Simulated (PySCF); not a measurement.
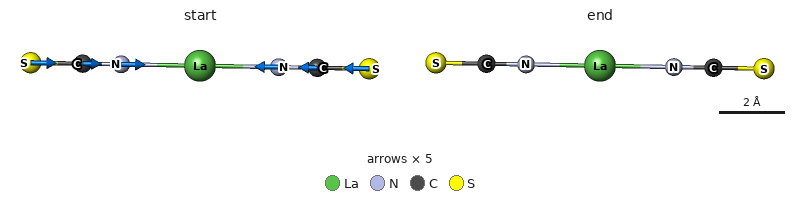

The structure of LaC$_{2}$N$_{2}$S$_{2}$ (charge +1) before (left) and after (right) a relaxation, at one scale. The blue arrows give the displacements, 5 times their true length.

The picture is a ball-and-stick view, seen at a tilt.

The calculation used RKS r2SCAN, La lcecp-1-SVP with ECP46, N def2-SVP, C def2-SVP, S def2-SVP; non-relativistic Hamiltonian with scalar-relativistic core potentials; density fitting (PySCF 2.14.0).

The input:
```
mol = gto.M(atom='''
La     0.00000     0.00000     0.00000
N      0.00000     0.00000     2.43660
C      0.00000     0.00000     3.62660
S      0.00000     0.00000     5.23660
N      0.00000     0.00000    -2.43660
C      0.00000     0.00000    -3.62660
S      0.00000     0.00000    -5.23660''',
    basis={'La': 'lcecp-1-SVP', 'N': 'def2-SVP', 'C': 'def2-SVP', 'S': 'def2-SVP'},
    ecp={'La': 'lcecp-1-SVP'},
    charge=1, spin=0)
mf = dft.RKS(mol, xc='R2SCAN')
mf.grids.atom_grid = (50, 194)  # f atoms: at least (60, 302), unpruned
mf = mf.density_fit()  # La AutoAux, N def2-universal-JKFIT, C def2-universal-JKFIT, S def2-universal-JKFIT
mf.conv_tol = 1e-08; mf.max_cycle = 55
mf.kernel(dm0)
# quasi-Newton relaxation in Cartesian coordinates to a largest gradient under 0.00045 Eh/bohr, steps kept in the point group
```

Command:
```bash
OMP_NUM_THREADS=2 python run.py
```

Question: Describe what moved and what it gained.

Answer: The largest moves after the best rigid fit, 0.16 Å, are those of S4 and S7. Largest moves by element: S 0.16 Å, N 0.15 Å, C 0.12 Å. La stays in place. Some distances before and after: La1–N2 2.437 → 2.284 Å, C3–S4 1.610 → 1.564 Å, N2–C3 1.190 → 1.225 Å. Over 5 geometry steps the energy falls by 46.4 kJ/mol. Largest force component: 4.3 eV/Å at the start, 0.0053 eV/Å at the end. The run took 43 s on 2 threads of Intel(R) Xeon(R) Platinum 8488C (Sapphire Rapids), with other jobs on the host, peak memory 0.96 GiB.
